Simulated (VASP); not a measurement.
# Au(110), layer by layer

A slab of 7 layers with Au(110) faces, not relaxed. Calculated in VASP with the PBE functional (a plane-wave cutoff of 350 eV and 6 × 9 × 1 k-points). The map gives each layer's density of states an atom. Energies come in steps of 0.2 eV.

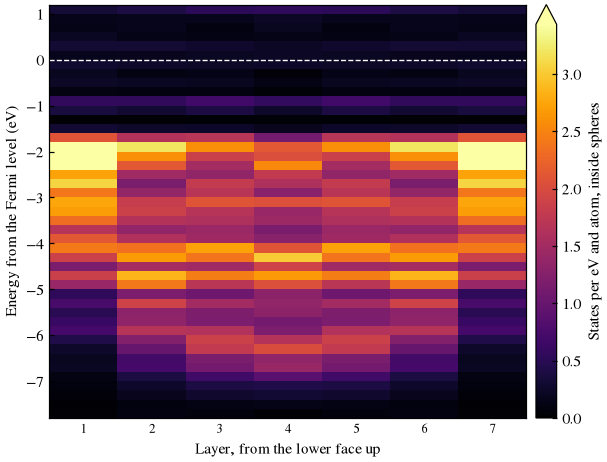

The filled d band is narrower in the outermost layers, with a standard deviation of 1.1 eV against 1.6 eV in the middle. Atoms with fewer neighbours have narrower bands, which is what this shows. The centre of the filled d band lies 0.9 eV higher in the outermost layers. The clean Au(110) surface reconstructs in reality, which this small cell leaves out. Spin–orbit coupling is left out.

Run time: 57 s on 4 MPI ranks of AMD EPYC 7R43 (Zen 3), shared host (VASP, SCF, PBE, Au, 7 atoms, k-mesh 6×9×1, cutoff 350 eV).
